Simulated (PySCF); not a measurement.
# One shape, several levels: C5H8 (methylenecyclobutane)

Aim: a comparison of 6 runs (HF/STO-3G, HF/def2-SVP, B3LYP/6-31G*, TPSSh/def2-SVP, B3LYP/aug-cc-pVDZ) of C5H8 (methylenecyclobutane). Input form: a Python script.

The results are computed with PySCF 2.14.0.

## (1) The structure to begin with

C5H8 has 13 atoms, charge 0, and is taken as a singlet. As SMILES, `C=C1CCC1`. Geometry: relaxed at PBE0-D4/def2-TZVP.

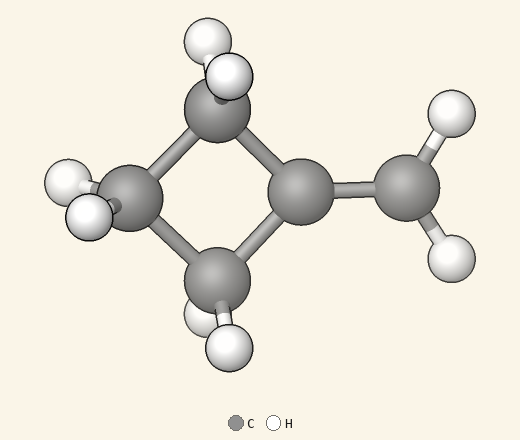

The structure, seen from a chosen angle (carbon grey, hydrogen white).

## (2) Energy and gradient at HF/STO-3G (run 1)

The input, job.py:

```python
from pyscf import gto, scf

mol = gto.M(
    atom=[
    ('C', (-0.841520, 1.779020, 0.365580)),
    ('C', (-0.285420, 0.604740, 0.124770)),
    ('C', (-0.469540, -0.780140, 0.707000)),
    ('C', (0.614130, -1.302160, -0.269050)),
    ('C', (0.779370, 0.128440, -0.839680)),
    ('H', (-1.608780, 1.896150, 1.123700)),
    ('H', (-0.550120, 2.666280, -0.186690)),
    ('H', (-1.466020, -1.205130, 0.563320)),
    ('H', (-0.216650, -0.864270, 1.766830)),
    ('H', (0.256150, -2.037260, -0.989940)),
    ('H', (1.505020, -1.701580, 0.215680)),
    ('H', (0.519240, 0.239150, -1.895280)),
    ('H', (1.764130, 0.576740, -0.686220)),
],
    verbose=3,
    max_memory=1860,
    basis='sto-3g',
    spin=0,
)

mf = scf.RHF(mol)
mf.conv_tol = 1e-10
mf.kernel()
if not mf.converged:
    mf = mf.newton().run(mf.mo_coeff, mf.mo_occ)

etot = mf.e_tot
print('E(%s) = %.9f' % ('HF', etot))
grad = mf.nuc_grad_method().kernel()
dip = mf.dip_moment()
pop, q = mf.mulliken_pop()
```

Started as:

```sh
$ OMP_NUM_THREADS=1 python job.py
```

Output:

```text
converged SCF energy = -191.632859752956
E(HF) = -191.632859753
--------------- RHF gradients ---------------
         x                y                z
0 C    -0.0097302495     0.0205820025     0.0042256472
1 C     0.0178974705    -0.0378261679    -0.0077619730
2 C     0.0091893787     0.0113588782    -0.0127439637
3 C    -0.0049299968     0.0105218725     0.0022067352
4 C    -0.0125281030    -0.0044321282     0.0141030396
5 H    -0.0025681420    -0.0012996673     0.0029926897
6 H     0.0021610026     0.0021359351    -0.0028246672
7 H    -0.0037152186    -0.0007575972     0.0003116036
8 H    -0.0000848423     0.0002325309     0.0037957820
9 H    -0.0004588832    -0.0025916854    -0.0018933783
10 H     0.0025117762    -0.0018019054     0.0009684562
11 H    -0.0006735151     0.0014500069    -0.0034454040
12 H     0.0029293225     0.0024279251     0.0000654326
----------------------------------------------
Dipole moment(X, Y, Z, Debye):  0.15392, -0.32493, -0.06659
 ** Mulliken pop  **
pop of  0 C 1s            1.99286
pop of  0 C 2s            1.14761
pop of  0 C 2px           1.01770
pop of  0 C 2py           0.97842
pop of  0 C 2pz           1.01838
pop of  1 C 1s            1.99310
pop of  1 C 2s            1.13940
pop of  1 C 2px           0.95092
pop of  1 C 2py           0.94823
pop of  1 C 2pz           0.94726
pop of  2 C 1s            1.99214
pop of  2 C 2s            1.18303
pop of  2 C 2px           0.98813
pop of  2 C 2py           0.96677
pop of  2 C 2pz           0.98684
pop of  3 C 1s            1.99218
pop of  3 C 2s            1.18348
pop of  3 C 2px           0.98590
pop of  3 C 2py           0.95667
pop of  3 C 2pz           0.98463
pop of  4 C 1s            1.99214
pop of  4 C 2s            1.18303
pop of  4 C 2px           0.99093
pop of  4 C 2py           0.96227
pop of  4 C 2pz           0.98855
pop of  5 H 1s            0.94119
pop of  6 H 1s            0.94119
pop of  7 H 1s            0.93966
pop of  8 H 1s            0.93962
pop of  9 H 1s            0.94421
pop of  10 H 1s           0.94425
pop of  11 H 1s           0.93966
pop of  12 H 1s           0.93963
 ** Mulliken atomic charges  **
charge of    0C =     -0.15497
charge of    1C =      0.02109
charge of    2C =     -0.11692
charge of    3C =     -0.10286
charge of    4C =     -0.11692
charge of    5H =      0.05881
charge of    6H =      0.05881
charge of    7H =      0.06034
charge of    8H =      0.06038
charge of    9H =      0.05579
charge of   10H =      0.05575
charge of   11H =      0.06034
charge of   12H =      0.06037
```

Wall time 5.1 s (1 thread of Intel Xeon at 2.50GHz (Skylake/Cascade Lake), shared host); peak memory 0.12 GiB.

## (3) Energy and gradient at HF/def2-SVP (run 2)

The input, mol.xyz:

```xyz
13
C5H8
C     -0.841520     1.779020     0.365580
C     -0.285420     0.604740     0.124770
C     -0.469540    -0.780140     0.707000
C      0.614130    -1.302160    -0.269050
C      0.779370     0.128440    -0.839680
H     -1.608780     1.896150     1.123700
H     -0.550120     2.666280    -0.186690
H     -1.466020    -1.205130     0.563320
H     -0.216650    -0.864270     1.766830
H      0.256150    -2.037260    -0.989940
H      1.505020    -1.701580     0.215680
H      0.519240     0.239150    -1.895280
H      1.764130     0.576740    -0.686220
```

The input, input.py:

```python
from pyscf import gto, scf

mol = gto.M(
    atom='mol.xyz',
    basis='def2-svp',
    max_memory=1860,
    verbose=4,
    charge=0,
)

myscf = scf.RHF(mol)
myscf.conv_tol = 1e-10
myscf.kernel()
if not myscf.converged:
    myscf = myscf.newton().run(myscf.mo_coeff, myscf.mo_occ)

e_final = myscf.e_tot
print('Final energy', e_final)
grad = myscf.nuc_grad_method().kernel()
dip = myscf.dip_moment()
pop, q = myscf.mulliken_pop()
```

Started as:

```sh
$ OMP_NUM_THREADS=1 python input.py
```

Output:

```text
PySCF version 2.14.0

[... 69 lines left out ...]
converged SCF energy = -193.803043688946
Final energy -193.80304368894596
[... 11 lines left out ...]
Dipole moment(X, Y, Z, Debye):  0.21537, -0.45487, -0.09331
[... 124 lines left out ...]
charge of   12H =      0.05028
```

Run time: 26 s. Hardware: 1 thread of Intel Xeon at 2.50GHz (Skylake/Cascade Lake), shared host; peak memory 0.26 GiB.

Runs 3 to 5 aren't shown in full; the table further down has their settings and results.

## (4) Energy and gradient at B3LYP/aug-cc-pVDZ (run 6)

The input, input.xyz:

```xyz
13

C     -0.841520     1.779020     0.365580
C     -0.285420     0.604740     0.124770
C     -0.469540    -0.780140     0.707000
C      0.614130    -1.302160    -0.269050
C      0.779370     0.128440    -0.839680
H     -1.608780     1.896150     1.123700
H     -0.550120     2.666280    -0.186690
H     -1.466020    -1.205130     0.563320
H     -0.216650    -0.864270     1.766830
H      0.256150    -2.037260    -0.989940
H      1.505020    -1.701580     0.215680
H      0.519240     0.239150    -1.895280
H      1.764130     0.576740    -0.686220
```

The input, job.py:

```python
import pyscf.grad
from pyscf import gto, dft

molecule = gto.M(
    atom='input.xyz',
    max_memory=1860,
    basis='aug-cc-pvdz',
    verbose=4,
)

mf = dft.RKS(molecule, xc='b3lyp')
mf.conv_tol = 1e-10
mf.grids.level = 5
mf.kernel()
if not mf.converged:
    mf = mf.newton().run(mf.mo_coeff, mf.mo_occ)

energy = mf.e_tot
print(f'total energy: {energy:.8f} hartree')
grad = mf.Gradients().kernel()
mf.analyze()
```

Started as:

```sh
$ OMP_NUM_THREADS=1 python job.py
```

Output:

```text
PySCF version 2.14.0

[... 106 lines left out ...]
MO #3   energy= -10.1823509188186  occ= 2
[... 22 lines left out ...]
MO #26  energy= 0.034955179791987  occ= 0
[... 22 lines left out ...]
MO #49  energy= 0.195126402613132  occ= 0
[... 22 lines left out ...]
MO #72  energy= 0.422919213731317  occ= 0
[... 22 lines left out ...]
MO #95  energy= 0.658467756984453  occ= 0
[... 22 lines left out ...]
MO #118 energy= 1.03597847966088   occ= 0
[... 22 lines left out ...]
MO #141 energy= 1.63016467665788   occ= 0
[... 22 lines left out ...]
MO #164 energy= 2.17501564734706   occ= 0
[... 22 lines left out ...]
MO #187 energy= 4.11443124896183   occ= 0
[... 203 lines left out ...]
Dipole moment(X, Y, Z, Debye):  0.24411, -0.51547, -0.10571
```

Wall time 4.9 min (1 thread of Intel Xeon at 2.50GHz (Skylake/Cascade Lake), shared host); peak memory 2.7 GiB.

## (5) All runs side by side

```
run                               level  integration grid  Cartesian functions  energy (Eh)  dipole moment (D)  HOMO energy (eV)  LUMO energy (eV)  wall time
  1                           HF/STO-3G                 –                   no  -191.632860               0.37             -8.08              8.65      5.1 s
  2                         HF/def2-SVP                 –                   no  -193.803044               0.51             -9.47              4.21       26 s
  3  B3LYP/6-31G* (spherical functions)                 5                   no  -195.290677               0.52             -6.47              0.54       73 s
  4  B3LYP/6-31G* (Cartesian functions)                 5                  yes  -195.294394               0.52             -6.48              0.54       77 s
  5                      TPSSh/def2-SVP                 5                   no  -195.176443               0.49             -6.30             -0.03    2.4 min
  6                   B3LYP/aug-cc-pVDZ                 5                   no  -195.314390               0.58             -6.78             -0.29    4.9 min
```

## (6) What came out

| quantity | value |
| --- | --- |
| run 6: total energy | -195.31439 Eh |
| run 6: dipole moment | 0.58 D |
| run 6: HOMO energy | -6.78 eV |
| run 6: LUMO energy | -0.29 eV |
| run 6: HOMO–LUMO gap | 6.49 eV |
| run 6: largest force on an atom | 0.479 eV/Å |

The dipole moment (its size) runs from 0.37 D (HF/STO-3G) to 0.58 D (B3LYP/aug-cc-pVDZ). The two ends differ in method and basis. The HOMO–LUMO gap runs from 6.27 eV (TPSSh/def2-SVP) to 16.72 eV (HF/STO-3G). Totals of different functionals can't be ranked against each other. In run 1 the basis is minimal, so the values are rough. All runs together took 10 min, the longest 4.9 min.
